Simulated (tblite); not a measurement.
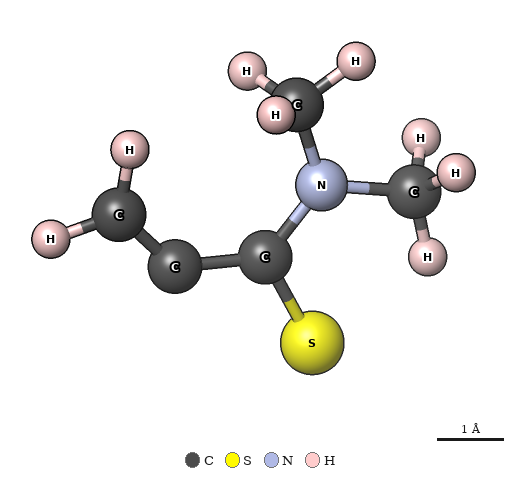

C$_{5}$H$_{8}$NS (multiplicity 2), before the relaxation. The picture is a ball-and-stick view, seen at a tilt.

Computed with GFN2-xTB geometry optimisation, gas phase in tblite 0.8.0.

```xyz
15

C     2.5500    0.3075    0.2072
C     1.7925    1.0069   -0.5831
C     0.4157    0.9335   -0.8935
S    -0.1514    2.0654   -1.9949
N    -0.5579    0.0312   -0.3947
C    -1.9412    0.1629   -0.8891
C    -0.3142   -1.0195    0.5432
H     3.6197    0.5920    0.2722
H     2.2756   -0.5276    0.8343
H    -2.1358   -0.8009   -1.4016
H    -2.0381    1.0319   -1.5490
H    -2.6150    0.1690   -0.0027
H     0.3778   -1.7478    0.0924
H    -1.2855   -1.5579    0.7021
H     0.0035   -0.6386    1.5297
```

Q: Predict the outcome.

A: The energy falls by 31.5 kcal/mol in 133 geometry steps. The atom that moves furthest after the best rigid fit is H9 (1.80 Å). Largest moves by element: H 1.80 Å, C 0.61 Å, S 0.42 Å, N 0.19 Å. Some distances before and after: C2–C3 1.413 → 1.341 Å, C3–N5 1.418 → 1.362 Å, C3–S4 1.678 → 1.718 Å, N5–C6 1.475 → 1.436 Å. Among the angles between lasting bonds that change: C1–C2–C3 132.4° → 173.2°, N5–C6–H10 104.0° → 111.3°, S4–C3–N5 115.3° → 122.1°. Among other motions, groups turn about N5–C7 by about 45°.

Final geometry:

```xyz
15

C     2.8293    0.4910    0.1492
C     1.5945    0.5654   -0.2150
C     0.3621    0.7260   -0.7199
S     0.2465    1.9306   -1.9399
N    -0.7226    0.0214   -0.2920
C    -1.9911    0.1118   -0.9592
C    -0.5599   -1.0783    0.6212
H     3.2132    1.0384    0.9999
H     3.5523   -0.1232   -0.3710
H    -2.1591   -0.7515   -1.6130
H    -2.0156    1.0179   -1.5619
H    -2.7916    0.1502   -0.2175
H    -0.5393   -2.0383    0.0917
H    -1.3939   -1.0906    1.3258
H     0.3709   -0.9628    1.1739
```

After the run, drawn alike:

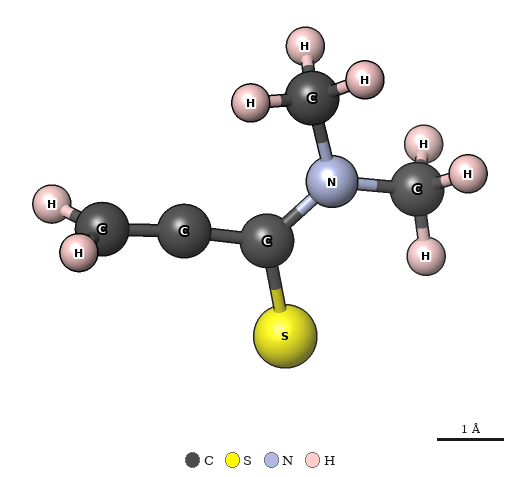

Time and hardware: the GFN2-xTB geometry optimisation behind this (15 atoms in its input) took 1.3 s of wall time on one thread of Arm Neoverse N1, with a peak memory of 0.18 GiB. The host was shared with other jobs, which can slow a run.
